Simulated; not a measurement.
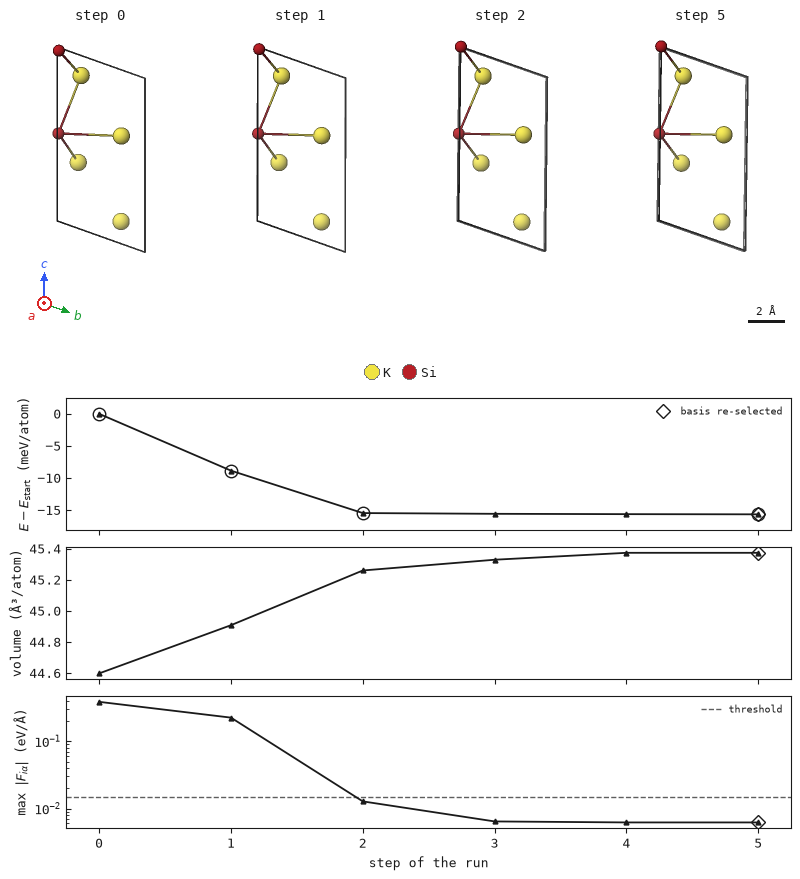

Frames of a relaxation of crystalline K2Si (built on the cadmium chloride_166 type) (coarse preliminary run), marked on the history of the run. The picture is a ball-and-stick view of the cell of the calculation, seen along the a axis.

Theory: DFT PBE, scalar-relativistic, plane waves, PAW.

Input
```yaml
crystal:
  lattice:
    - [-2.7940086868, -4.8355391521, -0.1051066682]
    - [2.904794438, 1.6534902026, 4.9939874643]
    - [-8.4397039522, 4.8688394984, -0.127437081]
  atoms:
    - { symbol: K, position: [0.1433446251, 0.2391626735, 0.379397359] }
    - { symbol: K, position: [0.6388863839, 0.271712856, 0.8850430902] }
    - { symbol: K, position: [0.3514378549, 0.7272105106, 0.12792849] }
    - { symbol: K, position: [0.8561937787, 0.7303011265, 0.6200504586] }
    - { symbol: Si, position: [0.5249342026, 0.0137636121, 0.5054097193] }
    - { symbol: Si, position: [-0.0147968453, 0.0178492213, -0.017829117] }
basis:
  ecutwfc: 420
kpoints:
  mp_grid: { grid: [6, 6, 4] }
hamiltonian:
  xc: pbe
scf:
  occupations: { method: gaussian, width: 0.1 }
output:
  forces: true
  stress: true
  eigenvalues: true
relax:
  adjacent_minimum: "off"
  f_tol: 0.015
  max_steps: 120
  cell: { stress_tol: 0.15 }
```

Command:
```bash
dft run input.yaml --threads 1 --pin off --max-ram 2560MiB --backend cpu --events-out ev --progress --plain --runs-dir out
```

Describe the path.

Si6 moves most relative to the cell: 0.26 Å along [1 −2 2]. By element the largest moves are Si 0.26 Å, K 0.18 Å. Cell: a 5.586 → 5.685 Å (+1.8 %), b 6.009 → 5.929 Å (−1.3 %), c 9.744 → 9.738 Å (−0.1 %), α 107.0° → 106.3°, β 89.9° → 89.2°, γ 119.7° → 119.1°. Volume +1.7 %. Near-neighbour distances that change, for instance: K2–Si6 3.277 → 3.530 Å, K3–Si6 3.775 → 3.524 Å, K1–Si5 3.814 → 3.613 Å, K4–Si6 3.341 → 3.511 Å. Among the angles between lasting bonds that change: Si6–K3–Si6 98.6° → 108.0°, Si6–K2–Si6 118.9° → 112.2°, Si5–K1–Si6 105.2° → 111.9°. The space group, which depends on the tolerance, stays P1 (No. 1). Over 4 accepted moves (5 points after the start) the energy falls by 15.6 meV per atom. Largest force component: 0.39 eV/Å at the start, 0.0062 eV/Å at the end. Pressure: 0.27 GPa at the start and 0.00 GPa at the end. At 1 point the geometry stayed and the basis and grid were re-selected for the new cell (energy shift of less than 0.05 meV per atom at most each time). The run took 2.6 min on 1 thread of Intel(R) Xeon(R) 6975P-C (Granite Rapids) (shared host), peak memory 0.79 GiB. Energy changes below include the shifts from bases selected anew. From step 0 to 1: Si6 moves most (0.08 Å), volume +0.7 %, energy −8.8 meV per atom. From step 1 to 2: Si6 moves most (0.15 Å), volume +0.8 %, energy −6.6 meV per atom. From step 2 to 5: Si6 moves most (0.04 Å), volume +0.3 %, energy −0.2 meV per atom.
